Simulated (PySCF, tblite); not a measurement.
**C5H7FSe: geometry, infrared bands and NMR shifts**

What infrared bands and NMR shifts should C5H7FSe (`FCC1=CC[Se]C1`) show?

Programs: tblite 0.8.0 and PySCF 2.14.0, with density-fitted response routines of our own. Each step states its level of theory. These are calculated values for one molecule in the gas phase, unless marked as measured. Atoms count from 0, in the outputs and in this text.

### 1 Starting geometry

14 atoms, charge 0, multiplicity 1; geometry from: force field or distance geometry start.

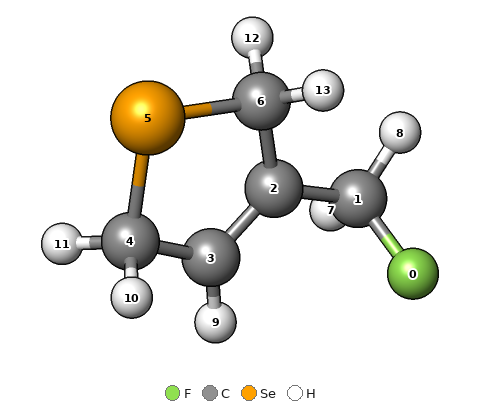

As it starts; fluorine green, carbon grey, selenium orange, hydrogen white, atoms numbered; sticks join atoms by distance.

### 2 Optimising the geometry with GFN2-xTB

Job settings and geometry (Å):

```
{"job": {"kind": "relax", "xc": "GFN2-xTB", "basis": "xTB"}, "charge": 0, "multiplicity": 1}
F     -2.033400     0.015000    -1.724000
C     -1.832900    -0.321100    -0.410400
C     -0.401500    -0.015400    -0.012000
C      0.618700    -0.608100    -0.617300
C      1.992300    -0.254800    -0.157000
Se     1.825200     1.088200     1.229500
C     -0.102400     0.983700     1.053800
H     -2.017200    -1.405700    -0.261500
H     -2.533800     0.238900     0.237600
H      0.466500    -1.353700    -1.388400
H      2.565100     0.160800    -1.019600
H      2.504800    -1.153500     0.238300
H     -0.549200     0.649300     2.030400
H     -0.502900     1.976100     0.778400
```

Launch:

```console
> OMP_NUM_THREADS=1 python probes_run.py task.json out
```

The driver reads the jobs from task.json and runs them one after another.

What it wrote:

```text
step      E/eV     max force
  0    -602.68941    1.315
  1    -602.75584    0.495
  2    -602.77473    0.473
  3    -602.78232    0.230
  4    -602.78775    0.175
  5    -602.79285    0.168
  6    -602.79515    0.129
  7    -602.79666    0.087
  8    -602.79745    0.079
  9    -602.79812    0.070
 10    -602.79855    0.054
 11    -602.79881    0.038
 12    -602.79901    0.030
 13    -602.79923    0.043
 14    -602.79949    0.059
 15    -602.79981    0.063
 16    -602.80020    0.068
 17    -602.80057    0.051
 18    -602.80081    0.033
 19    -602.80091    0.015
 20    -602.80094    0.020
 21    -602.80097    0.018
 22    -602.80101    0.015
 23    -602.80105    0.016
 24    -602.80109    0.024
 25    -602.80115    0.031
 26    -602.80122    0.030
 27    -602.80130    0.023
 28    -602.80138    0.024
 29    -602.80145    0.025
 30    -602.80153    0.026
 31    -602.80163    0.031
 32    -602.80174    0.027
 33    -602.80184    0.027
 34    -602.80191    0.031
 35    -602.80199    0.029
 36    -602.80210    0.028
 37    -602.80224    0.030
 38    -602.80236    0.026
 39    -602.80246    0.026
 40    -602.80255    0.030
 41    -602.80265    0.031
 42    -602.80278    0.027
 43    -602.80290    0.022
 44    -602.80299    0.023
 45    -602.80306    0.022
 46    -602.80311    0.017
 47    -602.80316    0.020
 48    -602.80320    0.016
 49    -602.80323    0.013
 50    -602.80326    0.013
 51    -602.80330    0.016
 52    -602.80335    0.023
 53    -602.80342    0.026
 54    -602.80350    0.027
 55    -602.80359    0.026
 56    -602.80366    0.027
 57    -602.80375    0.027
 58    -602.80385    0.029
 59    -602.80396    0.032
 60    -602.80409    0.032
 61    -602.80420    0.022
 62    -602.80428    0.026
 63    -602.80435    0.021
 64    -602.80441    0.018
 65    -602.80445    0.017
 66    -602.80449    0.020
 67    -602.80456    0.024
 68    -602.80467    0.027
 69    -602.80479    0.032
 70    -602.80490    0.034
 71    -602.80509    0.037
 72    -602.80542    0.065
 73    -602.80553    0.152
 74    -602.80663    0.128
 75    -602.80799    0.103
 76    -602.80987    0.201
 77    -602.81248    0.151
 78    -602.81537    0.214
 79    -602.81934    0.119
 80    -602.81818    0.452
 81    -602.82244    0.124
 82    -602.82379    0.074
 83    -602.82714    0.181
 84    -602.82980    0.284
 85    -602.83355    0.132
 86    -602.83619    0.228
 87    -602.83962    0.178
 88    -602.84254    0.123
 89    -602.84433    0.164
 90    -602.84312    0.244
 91    -602.84683    0.113
 92    -602.84767    0.086
 93    -602.84862    0.097
 94    -602.84907    0.051
 95    -602.84935    0.071
 96    -602.84972    0.037
 97    -602.84991    0.031
 98    -602.85013    0.025
 99    -602.85021    0.015
100    -602.85028    0.016
101    -602.85033    0.015
102    -602.85038    0.017
103    -602.85043    0.012
104    -602.85045    0.007
```

The steps of the relaxation: (not every step is listed)

```tsv
step	energy from step 0 (eV)	largest force (eV/Å)
0	0.0000	1.3147
1	-0.0664	0.4952
2	-0.0853	0.4728
3	-0.0929	0.2297
4	-0.0983	0.1750
5	-0.1034	0.1681
6	-0.1057	0.1293
7	-0.1073	0.0866
8	-0.1080	0.0790
17	-0.1112	0.0514
26	-0.1118	0.0302
35	-0.1126	0.0288
44	-0.1136	0.0226
53	-0.1140	0.0262
62	-0.1149	0.0257
71	-0.1157	0.0370
80	-0.1288	0.4523
89	-0.1549	0.1642
98	-0.1607	0.0246
99	-0.1608	0.0153
100	-0.1609	0.0165
101	-0.1609	0.0146
102	-0.1610	0.0172
103	-0.1610	0.0124
104	-0.1610	0.0071
```

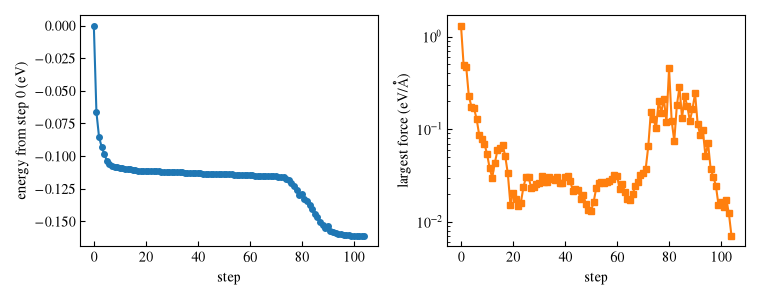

Energy and largest force along the relaxation.

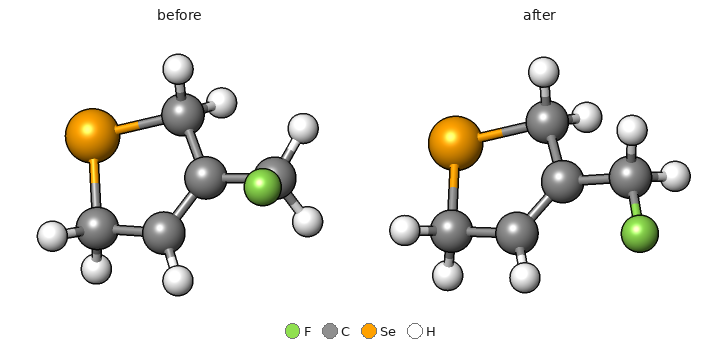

Before and after, at one scale.

Distances of close pairs at the start and the end, largest changes first:

```tsv
bond	before (Å)	after (Å)	change (Å)
C4–Se5	1.938	1.978	+0.041
Se5–C6	1.938	1.975	+0.037
C6–H12	1.125	1.093	-0.032
C4–H10	1.116	1.092	-0.023
C1–C2	1.517	1.499	-0.018
C4–H11	1.108	1.092	-0.015
C6–H13	1.105	1.092	-0.013
C1–H7	1.110	1.098	-0.012
```

The next job starts from the end point, and lists it.

### 3 Vibrational analysis with GFN2-xTB

Job settings and geometry (Å):

```
{"job": {"kind": "ir", "xc": "GFN2-xTB", "basis": "xTB"}, "charge": 0, "multiplicity": 1}
F     -1.959135    -1.007192    -1.535177
C     -1.832623    -0.240763    -0.406874
C     -0.395193    -0.019964    -0.043565
C      0.639415    -0.503243    -0.710809
C      2.019492    -0.207218    -0.239683
Se     1.814592     0.912322     1.378681
C     -0.147397     0.814686     1.175001
H     -2.364661    -0.765768     0.397132
H     -2.336886     0.712841    -0.610736
H      0.529412    -1.111263    -1.595586
H      2.595952     0.342877    -0.986795
H      2.564575    -1.117168     0.020888
H     -0.580954     0.364041     2.070863
H     -0.547267     1.825340     1.064494
```

What it wrote:

```text
mode    cm-1     km/mol
  1      44.7     10.83
  2      64.0      3.39
  3     183.2      5.37
  4     208.9      5.19
  5     281.2      3.75
  6     392.0      2.36
  7     426.0      4.15
  8     555.3      7.03
  9     635.0      3.89
 10     674.9     13.00
 11     754.6     19.36
 12     846.9      0.01
 13     855.6      0.39
 14     888.5      0.31
 15     952.2      0.12
 16    1037.8     30.74
 17    1048.2     51.32
 18    1064.5      0.13
 19    1080.9      2.14
 20    1128.4     14.84
 21    1187.7     10.28
 22    1201.4      2.61
 23    1206.3      2.97
 24    1255.0      0.96
 25    1328.0      6.85
 26    1424.6      9.27
 27    1427.3      2.35
 28    1432.2      0.93
 29    1739.7     13.68
 30    2902.1     21.29
 31    2919.3     23.86
 32    2933.4     21.40
 33    2936.6      8.13
 34    2953.3     11.13
 35    2956.2     34.40
 36    3094.0     11.51
```

Hardware: 1 thread of Arm Neoverse V1, shared host.

Which atoms move in the most intense modes:

```tsv
cm⁻¹	km/mol	atoms
755	19.4	H9 36 %, H11 11 %, H10 11 %
1038	30.7	H9 25 %, C1 13 %, F0 11 %
1048	51.3	C1 35 %, F0 23 %
1128	14.8	H13 23 %, H12 23 %, C2 20 %, C1 10 %
2902	21.3	H8 46 %, H7 45 %
2919	23.9	H7 48 %, H8 48 %
2933	21.4	H12 45 %, H13 43 %
2956	34.4	H11 44 %, H10 42 %
```

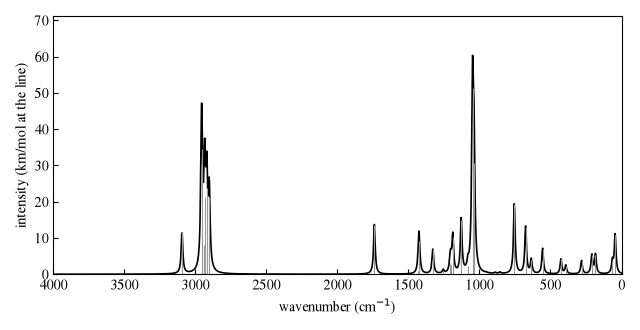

The infrared spectrum from these modes, unscaled. Lines are broadened to a width of 14 cm⁻¹ (Lorentzian).

### 4 NMR shieldings: PBE0/pcSseg-1

Settings changed since step 3:

```diff
@@ -1,2 +1,2 @@
-{"job": {"kind": "ir", "xc": "GFN2-xTB", "basis": "xTB"}, "charge": 0, "multiplicity": 1}
+{"job": {"kind": "nmr", "xc": "PBE0", "basis": "pcSseg-1"}, "charge": 0, "multiplicity": 1}
 F     -1.959135    -1.007192    -1.535177
```

Level: GIAO PBE0/pcSseg-1 NMR shielding, non-relativistic, gas phase.

What it wrote:

```text
coarse grid: 55840 points
cycle   1  E = -2695.1622848285  dE = -1.074e-01  |g| = 8.012e-01  |ddm| = 3.630e+00
cycle   2  E = -2695.1373837172  dE =  2.490e-02  |g| = 7.478e-01  |ddm| = 9.947e-01
cycle   3  E = -2695.2059957146  dE = -6.861e-02  |g| = 2.182e-01  |ddm| = 7.302e-01
cycle   4  E = -2695.2138259695  dE = -7.830e-03  |g| = 6.730e-02  |ddm| = 2.101e-01
cycle   5  E = -2695.2147957693  dE = -9.698e-04  |g| = 2.063e-02  |ddm| = 7.453e-02
cycle   6  E = -2695.2148973826  dE = -1.016e-04  |g| = 2.707e-03  |ddm| = 1.907e-02
cycle   7  E = -2695.2148985947  dE = -1.212e-06  |g| = 9.051e-04  |ddm| = 3.279e-03
final grid: 118328 points
cycle   8  E = -2695.2148749484  dE =  4.107e-08  |g| = 1.054e-03  |ddm| = 3.162e-03
cycle   9  E = -2695.2148748016  dE =  1.468e-07  |g| = 1.306e-03  |ddm| = 2.554e-03
cycle  10  E = -2695.2148752251  dE = -4.235e-07  |g| = 1.551e-04  |ddm| = 1.432e-03
cycle  11  E = -2695.2148752313  dE = -6.262e-09  |g| = 2.347e-05  |ddm| = 1.552e-04
cycle  12  E = -2695.2148752314  dE = -1.160e-10  |g| = 6.758e-06  |ddm| = 2.569e-05
converged SCF energy = -2695.2148752314

GIAO shielding tensors (ppm)
atom      isotropic    diamagn.    paramagn.     s11        s22        s33       span
  0 F      421.637     471.743     -50.106    394.859    406.044    464.007     69.148
  1 C      100.510     237.594    -137.085     70.385     81.355    149.789     79.404
  2 C       40.844     262.772    -221.928    -55.985     68.959    109.558    165.543
  3 C       56.534     250.660    -194.126    -33.577     66.331    136.849    170.426
  4 C      142.697     247.453    -104.756    101.581    150.416    176.092     74.511
  5 Se    1578.615    2996.513   -1417.897   1109.455   1348.863   2277.528   1168.073
  6 C      146.772     245.263     -98.491    106.046    155.232    179.039     72.993
  7 H       26.521      27.118      -0.597     21.856     28.062     29.646      7.790
  8 H       26.523      27.121      -0.598     21.841     28.081     29.647      7.806
  9 H       25.655      31.707      -6.052     22.249     26.716     28.000      5.750
 10 H       27.612      28.535      -0.923     21.656     25.779     35.402     13.746
 11 H       27.610      28.539      -0.929     21.647     25.778     35.404     13.757
 12 H       28.109      28.957      -0.848     21.862     27.127     35.338     13.476
 13 H       28.099      28.958      -0.859     21.839     27.115     35.342     13.502
```

It took 26 s on 1 thread of Arm Neoverse V1, shared host; peak memory 0.96 GiB.

The references, computed at this level on geometries of the same kind, shield at (ppm): 1H TMS 31.72, 13C TMS 186.9, 19F CFCl3 170.9, 77Se Me2Se 1758. Their shielding less the atom's gives the shift. The references are single molecules in the gas phase, so shifts against H2O, NH3, PH3, H3PO4 or CFCl3 are not on the usual liquid scales and can be off by tens of ppm. Atoms listed in one row are averaged.

```tsv
atoms	environment	σ (ppm)	δ (ppm)
C2	fully substituted alkene carbon	40.8	146.1
C3	alkene CH	56.5	130.4
C1	allylic sp3 CH2 bonded to F	100.5	86.4
C4	allylic sp3 CH2 bonded to Se	142.7	44.2
C6	allylic sp3 CH2 bonded to Se	146.8	40.2
H9	hydrogen on an alkene CH	25.66	6.06
H7, H8	hydrogen on an allylic sp3 CH2 bonded to F	26.52	5.20
H10, H11	hydrogen on an allylic sp3 CH2 bonded to Se	27.61	4.11
H12, H13	hydrogen on an allylic sp3 CH2 bonded to Se	28.10	3.61
F0	fluorine on an sp3 carbon	421.6	-250.7
Se5	selenium bonded to 2 C, in a 5-membered ring	1579	180
```

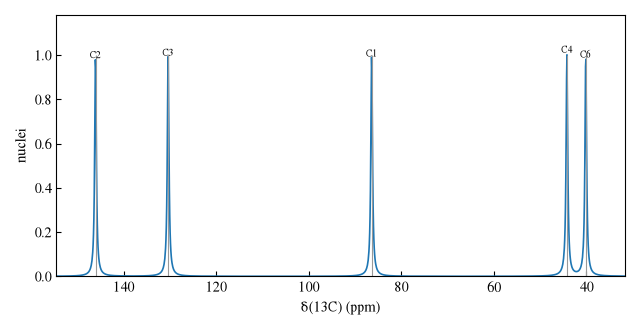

13C lines at the computed shifts, without couplings. Lines are broadened to a width of 0.42 ppm (Lorentzian).

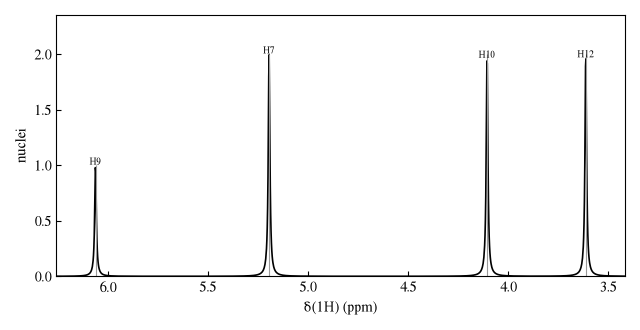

1H lines at the computed shifts, without couplings. Lines are broadened to a width of 0.01 ppm (Lorentzian).

Charges from the same density, by scheme (e):

```tsv
atoms	Mulliken	IAO	Hirshfeld	ESP fit
F0	-0.33	-0.32	-0.11	-0.23
C1	0.32	0.04	0.03	0.05
C2	-0.43	-0.02	-0.02	0.05
C3	-0.06	-0.16	-0.06	-0.23
C4	-0.19	-0.37	-0.09	-0.14
Se5	-0.13	0.10	0.02	-0.17
C6	-0.17	-0.38	-0.09	-0.22
```

Hirshfeld charges:

F0 -0.11; C1 0.03; C2 -0.02; C3 -0.06; C4 -0.09; Se5 0.02; C6 -0.09; H7 0.05; H8 0.05; H9 0.05; H10 0.04; H11 0.04; H12 0.04; H13 0.04

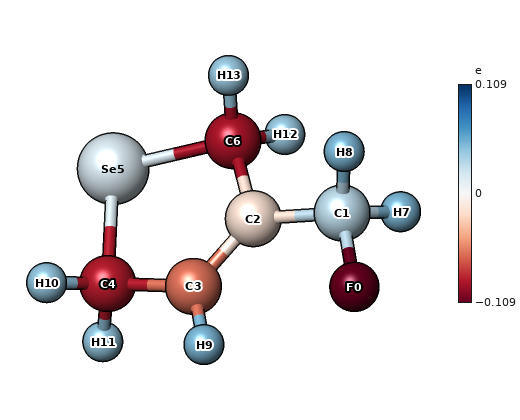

Hirshfeld charges, as colours on the atoms.

Mayer bond orders: F0–C1 0.91, C1–C2 1.02, C2–C3 1.86, C3–C4 1.03, C4–Se5 1.01, Se5–C6 1.01, C6–C2 1.00.

Ring of atoms C2, C3, C4, Se5, C6: NICS(0) -5.7, NICS(1) -3.3, NICS(1)zz -2.2 ppm (means of both faces).

### 5 Results

| quantity | value |
| --- | --- |
| strongest single infrared mode (GFN2-xTB) | 1048 cm⁻¹, 51 km/mol |
| zero-point energy (GFN2-xTB) | 65.8 kcal/mol |
| 13C shifts against TMS (PBE0/pcSseg-1) | 146.1, 130.4, 86.4, 44.2, 40.2 ppm |
| 1H shifts against TMS (PBE0/pcSseg-1, means over atoms taken as alike) | 6.06, 5.20, 4.11, 3.61 ppm |
| 19F shifts against CFCl3 (PBE0/pcSseg-1) | -250.7 ppm |
| 77Se shifts against Me2Se (PBE0/pcSseg-1) | 180 ppm |

**Reading.** Relaxing lowered the energy by 0.161 eV in 104 steps; the close pair that moved most is C4–Se5, from 1.938 to 1.978 Å. No mode is imaginary among the 36: a minimum at this level. The strongest single mode, at 1048 cm⁻¹, is spread over many atoms; the largest shares are those of C1, F0. Unscaled tight-binding wavenumbers are off by several per cent, some by more. Its intensities can rank the bands wrongly. H9 (hydrogen on an alkene CH) lies farthest downfield among hydrogen, at 6.06 ppm; a vinylic proton, deshielded by the sp2 carbon and the C=C anisotropy. At PBE0/pcSseg-1: The largest span, 1168 ppm, is at Se5, where the paramagnetic term is -1418 ppm. Spin-orbit coupling is left out, which matters for shieldings and couplings at and beside the heavy atoms.
